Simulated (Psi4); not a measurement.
# r2SCAN/6-311+G(d,p) (density fitting, sweep point 1) run of B2ClH3OS (SMILES BSB(O)Cl)

Wanted: the energy of B2ClH3OS. 

Program for the calculation: Psi4 1.11.

**1. The structure to begin with**

B2ClH3OS has 8 atoms, charge 0, and is taken as a singlet. As SMILES, `BSB(O)Cl`. The coordinates come from a PBE0-D4/def2-TZVP relaxation.

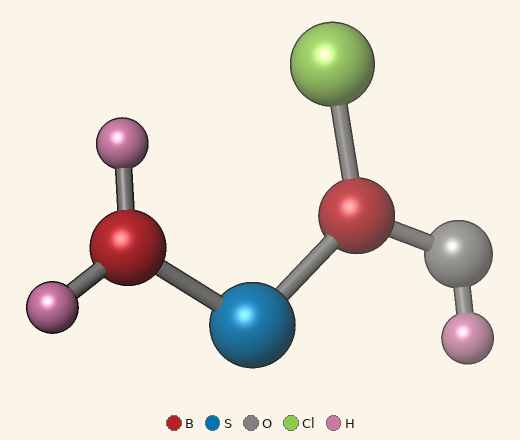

The structure, seen from a chosen angle (boron red, sulfur blue, oxygen grey, chlorine green, hydrogen pink).

**2. The energy at r2SCAN/6-311+G(d,p) (density fitting, sweep point 1)**

The input, run.py:

```python
import psi4

psi4.set_memory('1600 MB')
psi4.set_num_threads(1)
psi4.core.set_output_file('run.log', False)

mol = psi4.geometry("""
0 1
B     -0.692400     0.046900     1.667900
S     -1.023900     0.057700    -0.080400
B      0.593700    -0.049400    -0.954900
O      0.593200    -0.057300    -2.300500
Cl     2.142800    -0.141200    -0.151500
H      0.415800    -0.020700     2.088900
H     -1.653800     0.111600     2.368200
H     -0.283200    -0.004800    -2.693500
units angstrom
symmetry c1
""")

psi4.set_options({
    'basis': '6-311+G**',
    'scf_type': 'df',
    'guess': 'sad',
})

e_tot = psi4.energy('r2scan')
print('E =', round(e_tot, 9))
```

The run is started by

```sh
$ python run.py
```

run.log:

```text
=> Loading Basis Set <=

    Name: 6-311+G**
    Role: ORBITAL
    Keyword: BASIS

         ---------------------------------------------------------
                                   SCF
                              RKS Reference
                        1 Threads,   1525 MiB Core
         ---------------------------------------------------------

  ==> Geometry <==

    Molecular point group: c1
    Full point group: C1

    Geometry (in Angstrom), charge = 0, multiplicity = 1:

       Center              X                  Y                   Z               Mass
    ------------   -----------------  -----------------  -----------------  -----------------
         B           -1.146784686937     0.083482214871     1.992388566224    11.009305360000
         S           -1.478284686937     0.094282214871     0.244088566224    31.972071174400
         B            0.139315313063    -0.012817785129    -0.630411433776    11.009305360000
         O            0.138815313063    -0.020717785129    -1.976011433776    15.994914619570
         CL           1.688415313063    -0.104617785129     0.172988566224    34.968852682000
         H           -0.038584686937     0.015882214871     2.413388566224     1.007825032230
         H           -2.108184686937     0.148182214871     2.692688566224     1.007825032230
         H           -0.737584686937     0.031782214871    -2.369011433776     1.007825032230

  Running in c1 symmetry.

  Rotational constants: A =      0.14647  B =      0.08121  C =      0.05224 [cm^-1]
  Rotational constants: A =   4390.95306  B =   2434.58555  C =   1566.19893 [MHz]
  Nuclear repulsion =  240.321389142052908

  Charge       = 0
  Multiplicity = 1
  Electrons    = 54
  Nalpha       = 27
  Nbeta        = 27

  ==> Algorithm <==

  SCF Algorithm Type is DF.
  DIIS enabled.
  MOM disabled.
  Fractional occupation disabled.
  Guess Type is SAD.
  Energy threshold   = 1.00e-06
  Density threshold  = 1.00e-06
  Integral threshold = 1.00e-12

  ==> Primary Basis <==

  Basis Set: 6-311+G**
    Blend: 6-311+G**
    Number of shells: 70
    Number of basis functions: 144
    Number of Cartesian functions: 149
    Spherical Harmonics?: true
    Max angular momentum: 2

  ==> DFT Potential <==

   => LibXC <=

    Version 7.1.2

   => Composite Functional: R2SCAN <=

    r2SCAN Meta-GGA XC Functional  (0.1021/acs.jpclett.0c02405)

    Deriv               =              1
    GGA                 =           TRUE
    Meta                =           TRUE

    Exchange Hybrid     =          FALSE
    MP2 Hybrid          =          FALSE

   => Exchange Functionals <=

    1.0000   XC_MGGA_X_R2SCAN

   => Correlation Functionals <=

    1.0000   XC_MGGA_C_R2SCAN

   => LibXC Density Thresholds  <==

    XC_MGGA_C_R2SCAN:  1.00E-15
    XC_MGGA_X_R2SCAN:  1.00E-11

   => Molecular Quadrature <=

    Radial Scheme          =       TREUTLER
    Pruning Scheme         =           NONE
    Nuclear Scheme         =       TREUTLER

    Blocking Scheme        =         OCTREE
    BS radius alpha        =              1
    Pruning alpha          =              1
    Radial Points          =             75
    Spherical Points       =            302
    Total Points           =         173865
    Total Blocks           =           1377
    Max Points             =            256
    Max Functions          =            132
    Weights Tolerance      =       1.00E-15

   => Loading Basis Set <=

    Name: (6-311+G** AUX)
    Role: JKFIT
    Keyword: DF_BASIS_SCF

  ==> Integral Setup <==

  DFHelper Memory: AOs need 0.109 GiB; user supplied 0.109 GiB.
  SCF_SUBTYPE=INCORE selected. In-core MEM_DF algorithm will be used.
  Using in-core AOs.

  ==> MemDFJK: Density-Fitted J/K Matrices <==

    J tasked:                   Yes
    K tasked:                    No
    wK tasked:                   No
    Memory [MiB]:               111
    Algorithm:                 Core
    Schwarz Cutoff:           1E-12
    Mask sparsity (%):       5.5652
    Fitting Condition:        1E-10

   => Auxiliary Basis Set <=

  Basis Set: (6-311+G** AUX)
    Blend: HEAVY-AUG-CC-PVTZ-JKFIT
    Number of shells: 204
    Number of basis functions: 694
    Number of Cartesian functions: 858
    Spherical Harmonics?: true
    Max angular momentum: 4

  Cached 50.0% of DFT collocation blocks in 0.658 [GiB].

  Minimum eigenvalue in the overlap matrix is 4.3212253596E-04.
  Reciprocal condition number of the overlap matrix is 4.9824573811E-05.
    Using symmetric orthogonalization.

  ==> Pre-Iterations <==

  SCF Guess: Superposition of Atomic Densities via on-the-fly atomic UHF (no occupation information).

   -------------------------
    Irrep   Nso     Nmo
   -------------------------
     A        144     144
   -------------------------
    Total     144     144
   -------------------------

  ==> Iterations <==

                           Total Energy        Delta E     RMS |[F,P]|

   @DF-RKS iter SAD:  -984.63293259729517   -9.84633e+02   0.00000e+00
   @DF-RKS iter   1:  -984.85472504593781   -2.21792e-01   6.21740e-03 DIIS/ADIIS
   @DF-RKS iter   2:  -984.35257154184274    5.02154e-01   9.54753e-03 DIIS/ADIIS
   @DF-RKS iter   3:  -985.13761292678998   -7.85041e-01   2.07660e-03 DIIS/ADIIS
   @DF-RKS iter   4:  -985.17282061598507   -3.52077e-02   5.30986e-04 DIIS/ADIIS
   @DF-RKS iter   5:  -985.17570607010862   -2.88545e-03   2.34561e-04 DIIS/ADIIS
   @DF-RKS iter   6:  -985.17633746469073   -6.31395e-04   6.57397e-05 DIIS
   @DF-RKS iter   7:  -985.17639228617452   -5.48215e-05   2.07987e-05 DIIS
   @DF-RKS iter   8:  -985.17639666990829   -4.38373e-06   5.99722e-06 DIIS
   @DF-RKS iter   9:  -985.17639706165971   -3.91751e-07   1.40263e-06 DIIS
   @DF-RKS iter  10:  -985.17639708351896   -2.18593e-08   4.76669e-07 DIIS
  Energy and wave function converged.

  ==> Post-Iterations <==

   Electrons on quadrature grid:
      Ntotal   =   53.9999892504 ; deviation = -1.075e-05

    Orbital Energies [Eh]
    ---------------------

    Doubly Occupied:

       1A   -101.218519     2A    -88.545171     3A    -19.004616
       4A     -9.379121     5A     -7.867408     6A     -7.123247
       7A     -7.117586     8A     -7.115897     9A     -6.734291
      10A     -6.659946    11A     -5.811628    12A     -5.808187
      13A     -5.807886    14A     -1.036783    15A     -0.812594
      16A     -0.723987    17A     -0.568027    18A     -0.497314
      19A     -0.434649    20A     -0.416620    21A     -0.387763
      22A     -0.366914    23A     -0.331171    24A     -0.316474
      25A     -0.305001    26A     -0.288317    27A     -0.288064

    Virtual:

      28A     -0.091028    29A     -0.024383    30A     -0.008744
      31A      0.011458    32A      0.044517    33A      0.049472
      34A      0.050538    35A      0.058264    36A      0.072876
      37A      0.076356    38A      0.083424    39A      0.090563
      40A      0.101272    41A      0.108614    42A      0.111235
      43A      0.121680    44A      0.135769    45A      0.143635
      46A      0.146904    47A      0.151902    48A      0.157494
      49A      0.182573    50A      0.194796    51A      0.209256
      52A      0.233841    53A      0.249454    54A      0.260872
      55A      0.282483    56A      0.289047    57A      0.327252
      58A      0.357318    59A      0.363149    60A      0.378798
      61A      0.395856    62A      0.407581    63A      0.409651
      64A      0.473999    65A      0.488672    66A      0.508201
      67A      0.508579    68A      0.517328    69A      0.517741
      70A      0.547813    71A      0.559961    72A      0.572600
      73A      0.609631    74A      0.612751    75A      0.651404
      76A      0.709910    77A      0.712489    78A      0.752229
      79A      0.806510    80A      0.811487    81A      0.829076
      82A      0.864892    83A      0.908329    84A      0.948801
      85A      0.989183    86A      1.029513    87A      1.045373
      88A      1.054323    89A      1.101860    90A      1.110965
      91A      1.130680    92A      1.147574    93A      1.178020
      94A      1.189782    95A      1.340640    96A      1.374672
      97A      1.401042    98A      1.415648    99A      1.486151
     100A      1.559356   101A      1.614492   102A      1.643578
     103A      1.736496   104A      1.749830   105A      1.771599
     106A      1.849082   107A      1.875422   108A      1.905168
     109A      1.928453   110A      2.012148   111A      2.049850
     112A      2.097005   113A      2.201269   114A      2.336121
     115A      2.337737   116A      2.406797   117A      2.437209
     118A      2.569685   119A      2.605045   120A      2.635812
     121A      2.649048   122A      2.787830   123A      2.814637
     124A      3.027856   125A      3.118181   126A      3.260443
     127A      3.518571   128A      3.866045   129A      4.985261
     130A      5.253045   131A      5.590555   132A      7.998347
     133A      9.831941   134A     14.426658   135A     14.463958
     136A     17.336124   137A     17.419446   138A     17.497120
     139A     26.176851   140A     26.323939   141A     26.628342
     142A     49.919191   143A    189.441950   144A    216.110329

    Final Occupation by Irrep:
              A
    DOCC [    27 ]
    NA   [    27 ]
    NB   [    27 ]

  @DF-RKS Final Energy:  -985.17639708351896

   => Energetics <=

    Nuclear Repulsion Energy =            240.3213891420529080
    One-Electron Energy =               -1835.2885296461649887
    Two-Electron Energy =                 681.5231432956511526
    DFT Exchange-Correlation Energy =     -71.7323998750578937
    Empirical Dispersion Energy =           0.0000000000000000
    VV10 Nonlocal Energy =                  0.0000000000000000
    Total Energy =                       -985.1763970835189639

Computation Completed

Properties will be evaluated at   0.000000,   0.000000,   0.000000 [a0]

Properties computed using the SCF density matrix

 Multipole Moments:

 ------------------------------------------------------------------------------------
     Multipole            Electronic (a.u.)      Nuclear  (a.u.)        Total (a.u.)
 ------------------------------------------------------------------------------------

 L = 1.  Multiply by 2.5417464519 to convert [e a0] to [Debye]
 Dipole X            :          2.7778480           -3.3271899           -0.5493420
 Dipole Y            :         -0.1820124            0.2143698            0.0323574
 Dipole Z            :         -1.4020096            1.1056458           -0.2963638
 Magnitude           :                                                    0.6250241

 ------------------------------------------------------------------------------------

	total time  =         13 seconds =       0.22 minutes
```

The script printed:

```text
E = -985.176397084
```

It took 14 s on 1 thread of Intel Xeon 6975P-C (Granite Rapids), shared host; peak memory 0.99 GiB.

**3. Summary of results**

At r2SCAN/6-311+G** (density fitting, sweep point 1):

```
     quantity          value
 total energy  -985.17640 Eh
dipole moment         1.59 D
  HOMO energy       -7.84 eV
  LUMO energy       -2.48 eV
HOMO–LUMO gap        5.36 eV
```
